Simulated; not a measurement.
**Geometry relaxation of B6As**

- system: B6As (7 atoms in the cell)
- method: DFT, PBE, plane waves, PAW, no spin polarisation

The structure was made by swapping elements on the sites of another compound; it need not be a known phase. Figures and captions count atoms from 1; the log counts them from 0 in places.

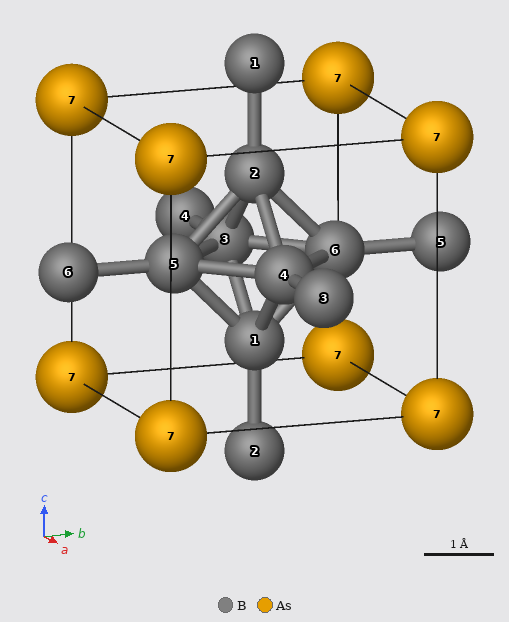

Fig. 1: The input geometry (ball-and-stick view of the cell of the calculation, seen slightly off an axis; bonded neighbours outside the cell are drawn too; atoms are numbered from 1 in the order of the input).

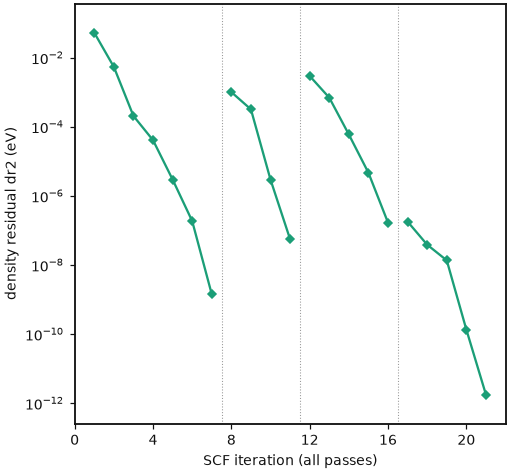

Fig. 2: Convergence of the self-consistent field: density residual dr2 against the SCF iteration. The dotted lines part the SCF passes of the relaxation: geometry steps, rejected trials and re-solves on a re-selected basis. The passes take 7, 4, 5 and 5 iterations.

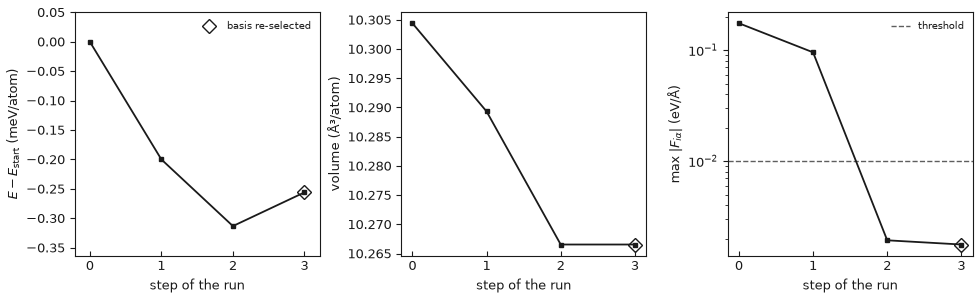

Fig. 3: Progress of the relaxation, step by step (the first geometry is step 0 here and step 1 in the log). No atom moves by more than 0.005 Å relative to the cell. The volume changes by −0.4 %, with a = b = c 4.163 → 4.158 Å (−0.1 %). Among the contacts that change: B1–B3 1.774 → 1.768 Å. The space group stays Pm-3m (No. 221). Over 2 geometry steps the energy falls by 0.3 meV per atom. Largest force component: 0.18 eV/Å at the start, 0.0018 eV/Å at the end. Pressure: −0.62 GPa at the start and 0.02 GPa at the end. A last SCF at the same geometry on a re-selected plane-wave basis shifts the energy by +0.1 meV per atom. (Atoms are counted from 1 in the order of the input.)

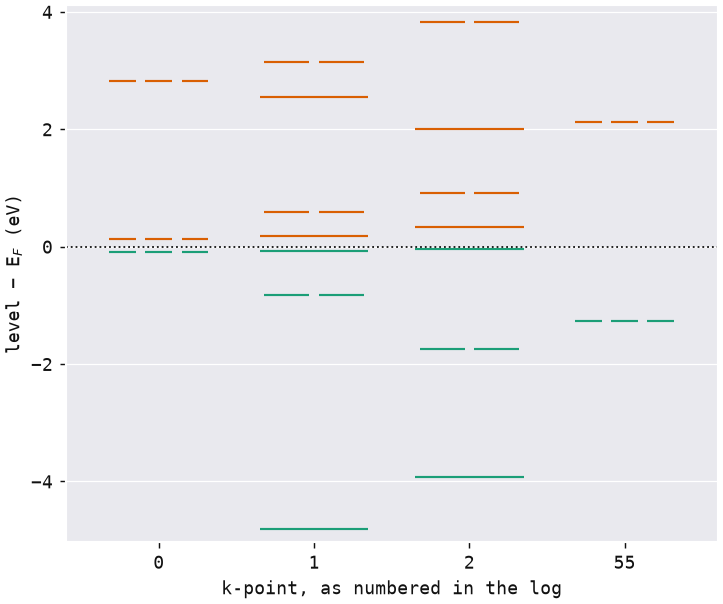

Fig. 4: Kohn–Sham levels near the Fermi level (dotted) at the few k-points that the log prints; levels within 0.02 eV of each other stand side by side. The system is metallic on the full mesh.

The input that produced these results follows, with the program's output.

**Input file**
```yaml
crystal:
  lattice:
    - [4.1626871727, 0.0, 0.0]
    - [0.0, 4.1626871727, 0.0]
    - [0.0, 0.0, 4.1626871727]
  atoms:
    - { symbol: B, position: [0.5, 0.5, 0.1986871125] }
    - { symbol: B, position: [0.5, 0.5, 0.8013128875] }
    - { symbol: B, position: [0.1986871125, 0.5, 0.5] }
    - { symbol: B, position: [0.8013128875, 0.5, 0.5] }
    - { symbol: B, position: [0.5, 0.1986871125, 0.5] }
    - { symbol: B, position: [0.5, 0.8013128875, 0.5] }
    - { symbol: As, position: [0.0, 0.0, 0.0] }
basis:
  ecutwfc: 420
kpoints:
  mp_grid: { grid: [10, 10, 10] }
hamiltonian:
  xc: pbe
scf:
  occupations: { method: methfessel_paxton, width: 0.01 }
output:
  forces: true
  eigenvalues: true
  stress: true
relax:
  adjacent_minimum: "off"
  f_tol: 0.01
  max_steps: 80
  cell: { stress_tol: 0.05 }
```

Run as:
```bash
dft run input.yaml --threads 1 --pin off --max-ram 2560MiB --backend cpu --events-out ev --progress --plain --runs-dir out
```

**Output**
```
Engine: dft, x86_64-unknown-linux-gnu
Pseudopotentials: kind: paw
Pseudopotential: B, paw, valence charge 3, recommended cutoff 420 eV (normal), B.paw
Pseudopotential: As, paw, valence charge 15, recommended cutoff 420 eV (normal), As.paw
Functional definition: PBE
  parameter kappa = 0.804
  parameter beta = 0.06672455060314922
  exchange = pbe_x(kappa = kappa, mu = beta*pi^2/3)
  correlation = pbe_c(beta = beta)
Crystal: 7 atoms, lattice volume = 72.131 Å³
Basis set: ecut = 420 eV, 1365 PW (Γ), exchange–correlation on 60×60×60 points (8 copies of the dense FFT grid, shifted against one another)
Bands: 24, of which v1, the nominal top of the filled ones, is band 17 counted from 1 (16 counted from 0)
Symmetry: 48 space group operations
Space group: Pm-3m (ITA 221), of the structure as read, at distance tolerance 4.2e-5 Å
k-points: 56 of 1000
Non-local potential: B, projectors of the file, l = 0: 2, l = 1: 2, l = 2: 1
Non-local potential: As, projectors of the file, l = 0: 2, l = 1: 2, l = 2: 3, l = 3: 1
PAW form: soft (Blöchl's): semilocal exchange-correlation on the pseudo side does not see the compensation charge
PAW one-centre angular grid: B, 110 points (default); XC on 64 Gauss nodes
PAW one-centre angular grid: As, 590 points (default); XC on 64 Gauss nodes
Initial density: superposition of atomic densities (neutral atoms: chi_scale 0, normalization atom), corrected by the library's trained network
Initial wavefunctions: pseudopotential atomic-orbital guess
Functional: x = pbe(κ = 0.804, μ = 0.2195149727645171), c = pbe(β = 0.06672455060314922)
SCF iter   1: F=—  HF=-5787.734329 eV  |F-HF|=—  |Δ(HF+E_count)|=         —  Δρ=5.45e-3  dr2=5.29e-2  ethr=1.77e-3  ⟨swp⟩=6.9  Hψ=6893  notcnv=0
preconditioner: auto → Kerker (q_TF=auto, 2.395 Å⁻¹)  [metal: Δε(μ)=0.003 eV  Ē_g=10.186 eV  σ=0.010 eV  W_gap=0.22  n_scr=18 (ndim 8)  ℏωp=21.0 eV  f_vac=0.000  D(μ)=7.56/eV (n_scr^D=92)]
SCF iter   2: F=—  HF=-5787.726290 eV  |F-HF|=—  |Δ(HF+E_count)|=   8.04e-3  S|Δr|=    0.00e0  Δρ=2.04e-3  dr2=5.42e-3  ethr=1.60e-4  ⟨swp⟩=2.0  Hψ=2016  notcnv=0  defer=78
preconditioner: auto → Resta (q_TF=auto, 2.395 Å⁻¹)  ε∞=5.2  [insulator: Δε(μ)=0.011 eV  Ē_g=10.196 eV  σ=0.010 eV  W_gap=0.58  n_scr=18 (ndim 8)  ℏωp=21.0 eV  f_vac=0.000  D(μ)=4.52/eV (n_scr^D=32)  ε∞_Penn≈5.2]
SCF iter   3: F=—  HF=-5787.725629 eV  |F-HF|=—  |Δ(HF+E_count)|=   6.62e-4  S|Δr|=    0.00e0  Δρ=6.31e-4  dr2=2.06e-4  ethr=1.64e-5  ⟨swp⟩=2.9  Hψ=2341  notcnv=0  defer=123
SCF iter   4: F=—  HF=-5787.725708 eV  |F-HF|=—  |Δ(HF+E_count)|=   7.95e-5  S|Δr|=    0.00e0  Δρ=2.82e-4  dr2=4.10e-5  ethr=6.25e-7  ⟨swp⟩=2.1  Hψ=2272  notcnv=0  defer=123
SCF iter   5: F=—  HF=-5787.725772 eV  |F-HF|=—  |Δ(HF+E_count)|=   6.41e-5  S|Δr|=    0.00e0  Δρ=5.87e-5  dr2=2.98e-6  ethr=1.24e-7  ⟨swp⟩=2.4  Hψ=2042  notcnv=0  defer=123
SCF iter   6: F=—  HF=-5787.725776 eV  |F-HF|=—  |Δ(HF+E_count)|=   4.02e-6  S|Δr|=    0.00e0  Δρ=1.26e-5  dr2=1.87e-7  ethr=9.03e-9  ⟨swp⟩=2.0  Hψ=1755  notcnv=0  defer=123
SCF iter   7: F=-5787.725776 eV  HF=-5787.725776 eV  |F-HF|=3.55e-10  |Δ(HF+E_count)|=   2.29e-8  S|Δr|=    0.00e0  Δρ=1.60e-6  dr2=1.42e-9  ethr=3.03e-10  ⟨swp⟩=8.3  Hψ=5768  notcnv=0
SCF 1 converged in 7 iterations: F = -5787.725776 eV  dr2 = 1.42e-9
  greatest PAW one-centre occupation: 0.999 electrons in one spin orbital (limit 2), on the As atom at site 6 (counted from 0), in its partial waves of l = 2
relax step   1: F+E_penalty+E_count = -5787.72577620 eV  Δ(F+E_penalty+E_count) = +0.000e0 eV  max|allowed force component| = 1.752e-1 eV/Å  Δτ_max = 0.0000 Å  P = -0.622 GPa  Ω = 72.131 Å³  (7 SCF iters, dr2 threshold 1.00e-7 eV, accepted)
Crystal: 7 atoms, lattice volume = 72.025 Å³
Initial density: handed on by an earlier stage of this run
Initial wavefunctions: those handed on with the density
iter 1 solved again at ethr=2.99e-6 eV; its pass at ethr=3.10e-3 eV (dr2=9.88e-4 eV) is discarded
SCF iter   1: F=—  HF=-5787.727405 eV  |F-HF|=—  |Δ(HF+E_count)|=         —  Δρ=6.82e-4  dr2=1.01e-3  ethr=2.99e-6  ⟨swp⟩=2.2  Hψ=6180  notcnv=0
preconditioner: auto → Resta (q_TF=auto, 2.396 Å⁻¹)  ε∞=5.2  [insulator: Δε(μ)=0.018 eV  Ē_g=10.214 eV  σ=0.010 eV  W_gap=0.59  n_scr=18 (ndim 8)  ℏωp=21.0 eV  f_vac=0.000  D(μ)=7.73/eV (n_scr^D=92)  ε∞_Penn≈5.2]
SCF iter   2: F=—  HF=-5787.727229 eV  |F-HF|=—  |Δ(HF+E_count)|=   1.76e-4  S|Δr|=    0.00e0  Δρ=3.67e-4  dr2=3.20e-4  ethr=2.99e-6  ⟨swp⟩=1.0  Hψ=1344  notcnv=0
SCF iter   3: F=—  HF=-5787.727176 eV  |F-HF|=—  |Δ(HF+E_count)|=   5.32e-5  S|Δr|=    0.00e0  Δρ=4.74e-5  dr2=2.95e-6  ethr=9.70e-7  ⟨swp⟩=2.2  Hψ=1700  notcnv=0
SCF iter   4: F=-5787.727176 eV  HF=-5787.727176 eV  |F-HF|=3.24e-7  |Δ(HF+E_count)|=   1.76e-7  S|Δr|=    0.00e0  Δρ=9.01e-6  dr2=5.56e-8  ethr=2.12e-9  ⟨swp⟩=6.2  Hψ=6045  notcnv=0
SCF 2 converged in 4 iterations: F = -5787.727176 eV  dr2 = 5.56e-8
relax step   2: F+E_penalty+E_count = -5787.72717576 eV  Δ(F+E_penalty+E_count) = -1.400e-3 eV  max|allowed force component| = 9.572e-2 eV/Å  Δτ_max = 0.0011 Å  P = -0.362 GPa  Ω = 72.025 Å³  energy of the carried Pulay correction = +1.598e-4 eV  (4 SCF iters, dr2 threshold 7.00e-7 eV, accepted)
Crystal: 7 atoms, lattice volume = 71.866 Å³
iter 1 solved again at ethr=8.82e-6 eV; its pass at ethr=3.10e-3 eV (dr2=2.91e-3 eV) is discarded
SCF iter   1: F=—  HF=-5787.728460 eV  |F-HF|=—  |Δ(HF+E_count)|=         —  Δρ=1.12e-3  dr2=2.96e-3  ethr=8.82e-6  ⟨swp⟩=2.4  Hψ=6227  notcnv=0
preconditioner: auto → Resta (q_TF=auto, 2.396 Å⁻¹)  ε∞=5.2  [insulator: Δε(μ)=0.041 eV  Ē_g=10.234 eV  σ=0.010 eV  W_gap=0.52  n_scr=18 (ndim 8)  ℏωp=21.0 eV  f_vac=0.000  D(μ)=10.69/eV (n_scr^D=170)  ε∞_Penn≈5.2]
SCF iter   2: F=—  HF=-5787.728087 eV  |F-HF|=—  |Δ(HF+E_count)|=   3.73e-4  S|Δr|=    0.00e0  Δρ=5.29e-4  dr2=6.97e-4  ethr=8.82e-6  ⟨swp⟩=1.0  Hψ=1345  notcnv=0
SCF iter   3: F=—  HF=-5787.727962 eV  |F-HF|=—  |Δ(HF+E_count)|=   1.26e-4  S|Δr|=    0.00e0  Δρ=1.56e-4  dr2=5.99e-5  ethr=2.11e-6  ⟨swp⟩=1.1  Hψ=1400  notcnv=0
SCF iter   4: F=—  HF=-5787.727970 eV  |F-HF|=—  |Δ(HF+E_count)|=   8.30e-6  S|Δr|=    0.00e0  Δρ=4.97e-5  dr2=4.67e-6  ethr=1.82e-7  ⟨swp⟩=1.6  Hψ=1508  notcnv=0
SCF iter   5: F=-5787.727969 eV  HF=-5787.727969 eV  |F-HF|=4.08e-7  |Δ(HF+E_count)|=   6.85e-7  S|Δr|=    0.00e0  Δρ=1.16e-5  dr2=1.68e-7  ethr=1.74e-9  ⟨swp⟩=5.8  Hψ=5631  notcnv=0
SCF 3 converged in 5 iterations: F = -5787.727969 eV  dr2 = 1.68e-7
relax step   3: F+E_penalty+E_count = -5787.72796874 eV  Δ(F+E_penalty+E_count) = -7.930e-4 eV  max|allowed force component| = 1.933e-3 eV/Å  Δτ_max = 0.0013 Å  P = +0.023 GPa  Ω = 71.866 Å³  energy of the carried Pulay correction = +4.013e-4 eV  (5 SCF iters, dr2 threshold 5.73e-7 eV, accepted)
Initial wavefunctions: pseudopotential atomic-orbital guess (no wavefunctions were taken with the density)
iter 1 solved again at ethr=6.65e-8 eV; its pass at ethr=3.10e-3 eV (dr2=2.20e-5 eV) is discarded
SCF iter   1: F=—  HF=-5787.727548 eV  |F-HF|=—  |Δ(HF+E_count)|=         —  Δρ=1.50e-5  dr2=1.80e-7  ethr=6.65e-8  ⟨swp⟩=3.6  Hψ=10311  notcnv=0
preconditioner: auto → Resta (q_TF=auto, 2.396 Å⁻¹)  ε∞=5.2  [insulator: Δε(μ)=0.017 eV  Ē_g=10.228 eV  σ=0.010 eV  W_gap=0.63  n_scr=18 (ndim 8)  ℏωp=21.0 eV  f_vac=0.000  D(μ)=8.43/eV (n_scr^D=122)  ε∞_Penn≈5.2]
SCF iter   2: F=—  HF=-5787.727568 eV  |F-HF|=—  |Δ(HF+E_count)|=   2.00e-5  S|Δr|=    0.00e0  Δρ=7.43e-6  dr2=3.86e-8  ethr=5.44e-10  ⟨swp⟩=2.0  Hψ=2221  notcnv=0
SCF iter   3: F=—  HF=-5787.727568 eV  |F-HF|=—  |Δ(HF+E_count)|=   9.89e-9  S|Δr|=    0.00e0  Δρ=3.96e-6  dr2=1.36e-8  ethr=1.17e-10  ⟨swp⟩=1.0  Hψ=1344  notcnv=0
SCF iter   4: F=—  HF=-5787.727568 eV  |F-HF|=—  |Δ(HF+E_count)|=   3.22e-9  S|Δr|=    0.00e0  Δρ=4.69e-7  dr2=1.35e-10  ethr=4.13e-11  ⟨swp⟩=2.1  Hψ=1890  notcnv=0
SCF iter   5: F=-5787.727568 eV  HF=-5787.727568 eV  |F-HF|=1.82e-12  |Δ(HF+E_count)|=  7.19e-11  S|Δr|=    0.00e0  Δρ=4.90e-8  dr2=1.77e-12  ethr=1.00e-12  ⟨swp⟩=4.1  Hψ=4015  notcnv=0
SCF 4 converged in 5 iterations: F = -5787.727568 eV  dr2 = 1.77e-12
relax step   4: F+E_penalty+E_count = -5787.72756796 eV  Δ(F+E_penalty+E_count) = +4.008e-4 eV  max|allowed force component| = 1.771e-3 eV/Å  Δτ_max = 0.0000 Å  P = +0.019 GPa  Ω = 71.866 Å³  stress off target by 1.87e-2 GPa  SCF on the basis re-selected at this cell (its energy is not comparable with the rows above)  (5 SCF iters)
basis re-selected at this cell: Δ(F+E_penalty+E_count) = +4.008e-4 eV, ΔP = -0.004 GPa vs the last step (what re-selecting the basis moved, of the pressure what is left beyond the Pulay correction that the steps carried, after the strain that the cell walked since its last selection, with what the two solves' SCF thresholds leave and, on support functions, any second-order correction that the steps lacked; it is no measure of the basis error at this ecutwfc). This SCF's stress stands 1.87e-2 GPa from its target on what of the cell is left free (relax.cell.stress_tol is 5.00e-2 GPa) and its largest allowed force component is 1.77e-3 eV/Å (relax.f_tol is 1.00e-2 eV/Å): within both
SCF converged after 5 iterations
Stability not checked: this state was not tested for a lower state beside it, because cold or Methfessel-Paxton smearing, or corrected tetrahedra, fill the levels in a way that the test cannot read (fill_not_monotonic; see scf.lower_state_search)
Free energy (F): -5787.727568 eV
Harris-Foulkes:  -5787.727568 eV  (|F-HF|=1.82e-12)
Internal energy: -5787.727477 eV  (E = F + TS)
E sigma→0 (E₀):  -5787.727545 eV
Entropy (-TS):   -0.000091 eV (-0.013 meV/atom)
Fermi energy:    8.205279 eV
--- Per-component energies (eV) ---
  E_band       = -234.775515
  E_kinetic    = 390.764584
  E_local      = -2007.797834  (includes V_loc(G=0)·N_el)
  E_nonlocal   = -599.304510
  E_hartree    = 1033.843565
  E_xc         = -269.640042
  E_vxc        = -304.625099  (∫ρ·V_xc dr)
  E_paw        = -2305.252062  (= ΣΔE_a)
  E_vpaw       = 218.500225  (= ΣTr[D̂ρ^β])
  E_aug_tail   = -0.000011  (compensation charges beyond the density's cutoff)
  E_ewald      = -2030.341167
  E_smearing   = -0.000091  (= −TS)
  E_closure    = 0.000000  (closes the sum)
  Σ components = -5787.727568   (vs F -5787.727568, Δ=0.00e0)
--- Forces (eV/Å), atoms counted from 1 ---
  atom   1  B      0.00000000     0.00000000     0.00177118
  atom   2  B     -0.00000000    -0.00000000    -0.00177118
  atom   3  B      0.00177118    -0.00000000     0.00000000
  atom   4  B     -0.00177118     0.00000000    -0.00000000
  atom   5  B     -0.00000000     0.00177118     0.00000000
  atom   6  B      0.00000000    -0.00177118    -0.00000000
  atom   7  As    -0.00000000    -0.00000000     0.00000000
  max |Σ_I F_I| component: 3.93e-17 eV/Å
--- Stress (GPa, compression-positive) ---
        0.018711       0.000000       0.000000
        0.000000       0.018711       0.000000
        0.000000       0.000000       0.018711
  P = ⅓ Tr σ = 0.0187 GPa (0.187 kbar)
--- Band table (eV; the first three rows and the last of 56) ---
  k-point 0: bands = ["-28.8804", "-28.8804", "-28.8775", "-28.8775", "-28.8775", "-6.6350", "-2.6272", "1.2114", "1.2114", "1.2114", "2.9385", "2.9385", "3.1166", "8.1108", "8.1108", "8.1108", "8.3289", "8.3289", "8.3289", "11.0206", "11.0206", "11.0206", "15.1626", "15.1626"]
  k-point 1: bands = ["-28.8804", "-28.8804", "-28.8776", "-28.8776", "-28.8775", "-6.5875", "-2.7137", "0.9775", "1.2691", "1.2691", "2.9619", "2.9756", "3.3902", "7.3756", "7.3756", "8.1266", "8.3936", "8.7901", "8.7901", "10.7635", "11.3526", "11.3526", "15.3244", "15.5648"]
  k-point 2: bands = ["-28.8804", "-28.8802", "-28.8776", "-28.8776", "-28.8775", "-6.4520", "-2.9670", "0.6857", "1.4351", "1.4351", "2.6236", "3.0252", "4.2882", "6.4539", "6.4539", "8.1683", "8.5469", "9.1232", "9.1232", "10.2167", "12.0257", "12.0257", "15.7129", "16.5431"]
  k-point 55: bands = ["-28.8795", "-28.8795", "-28.8779", "-28.8779", "-28.8779", "-5.3624", "-2.3686", "-0.2038", "-0.2038", "-0.2038", "2.4702", "2.4702", "2.4702", "6.9475", "6.9475", "6.9475", "10.3262", "10.3262", "10.3262", "14.1515", "15.9882", "15.9882", "15.9882", "16.7852"]
--- Relaxed structure (3 steps of the walk, 3 accepted, 1 SCFs on fresh bases) ---
  F+E_penalty+E_count = -5787.72756796 eV   max|allowed force component| = 1.771e-3 eV/Å   (the final SCF, on the basis selected at the relaxed cell)
  cell:  # Å, volume = 71.8658 Å³
    - [4.1575812721505585, -2.311115933264683e-33, -2.5679065925163143e-34]
    - [-2.311115933264683e-33, 4.1575812721505585, 0.0]
    - [-2.5679065925163143e-34, 0.0, 4.1575812721505585]
  atoms:
    - { symbol: B, position: [0.5, 0.5, 0.1992722317896889] }
    - { symbol: B, position: [0.5, 0.5, 0.800727768210311] }
    - { symbol: B, position: [0.1992722317896889, 0.5, 0.5] }
    - { symbol: B, position: [0.800727768210311, 0.5, 0.5] }
    - { symbol: B, position: [0.5, 0.1992722317896889, 0.5] }
    - { symbol: B, position: [0.5, 0.800727768210311, 0.5] }
    - { symbol: As, position: [-8.342429509832176e-34, -7.441636530199624e-21, 7.441636530199463e-21] }
```

**Trajectory as extended XYZ (Å, eV, eV/Å), 4 frames, from step=1 to step=4**
```
7
Lattice="4.1627 0.0000 0.0000 0.0000 4.1627 0.0000 0.0000 0.0000 4.1627" Properties=species:S:1:pos:R:3:forces:R:3 step=1 energy=-5787.72578 pressure_GPa=-0.62
B     2.0813    2.0813    0.8271    0.0000   0.0000   0.1752
B     2.0813    2.0813    3.3356    0.0000   0.0000  -0.1752
B     0.8271    2.0813    2.0813    0.1752   0.0000   0.0000
B     3.3356    2.0813    2.0813   -0.1752   0.0000   0.0000
B     2.0813    0.8271    2.0813    0.0000   0.1752   0.0000
B     2.0813    3.3356    2.0813    0.0000  -0.1752   0.0000
As    0.0000    0.0000    0.0000    0.0000   0.0000   0.0000
7
Lattice="4.1607 0.0000 0.0000 0.0000 4.1607 0.0000 0.0000 0.0000 4.1607" Properties=species:S:1:pos:R:3:forces:R:3 step=2 energy=-5787.72718 pressure_GPa=-0.36
B     2.0803    2.0803    0.8278    0.0000   0.0000   0.0957
B     2.0803    2.0803    3.3329    0.0000   0.0000  -0.0957
B     0.8278    2.0803    2.0803    0.0957   0.0000   0.0000
B     3.3329    2.0803    2.0803   -0.0957   0.0000   0.0000
B     2.0803    0.8278    2.0803    0.0000   0.0957   0.0000
B     2.0803    3.3329    2.0803    0.0000  -0.0957   0.0000
As    0.0000    0.0000    0.0000    0.0000   0.0000   0.0000
7
Lattice="4.1576 0.0000 0.0000 0.0000 4.1576 0.0000 0.0000 0.0000 4.1576" Properties=species:S:1:pos:R:3:forces:R:3 step=3 energy=-5787.72797 pressure_GPa=0.02
B     2.0788    2.0788    0.8285    0.0000   0.0000   0.0019
B     2.0788    2.0788    3.3291    0.0000   0.0000  -0.0019
B     0.8285    2.0788    2.0788    0.0019   0.0000   0.0000
B     3.3291    2.0788    2.0788   -0.0019   0.0000   0.0000
B     2.0788    0.8285    2.0788    0.0000   0.0019   0.0000
B     2.0788    3.3291    2.0788    0.0000  -0.0019   0.0000
As    0.0000    0.0000    0.0000    0.0000   0.0000   0.0000
7
Lattice="4.1576 0.0000 0.0000 0.0000 4.1576 0.0000 0.0000 0.0000 4.1576" Properties=species:S:1:pos:R:3:forces:R:3 step=4 energy=-5787.72757 pressure_GPa=0.02
B     2.0788    2.0788    0.8285    0.0000   0.0000   0.0018
B     2.0788    2.0788    3.3291    0.0000   0.0000  -0.0018
B     0.8285    2.0788    2.0788    0.0018   0.0000   0.0000
B     3.3291    2.0788    2.0788   -0.0018   0.0000   0.0000
B     2.0788    0.8285    2.0788    0.0000   0.0018   0.0000
B     2.0788    3.3291    2.0788    0.0000  -0.0018   0.0000
As    0.0000    0.0000    0.0000    0.0000   0.0000   0.0000
```

**Summary**

- outcome: converged
- space group (tolerance 0.01 Å): Pm-3m (221)
- electrons treated: 33
- free energy: −5787.7276 eV
- Fermi energy: 8.205 eV
- gap on the k-point mesh: none (metallic)
- pressure: 0.02 GPa
- final volume: 71.87 Å³
- largest force (length of the vector) at the end: 0.002 eV/Å
- final cell: a = 4.158 Å, b = 4.158 Å, c = 4.158 Å, α = 90.00°, β = 90.00°, γ = 90.00°
- hardware: 1 thread of AMD EPYC (Zen 5), 176 GiB of memory available, shared host
- wall time: 8.6 s
- peak memory: 0.42 GiB

**Notes**

Settings chosen away from the usual ones: scf.occupations.method set to methfessel_paxton (from gaussian); scf.occupations.width set to 0.01 (from 0.1).
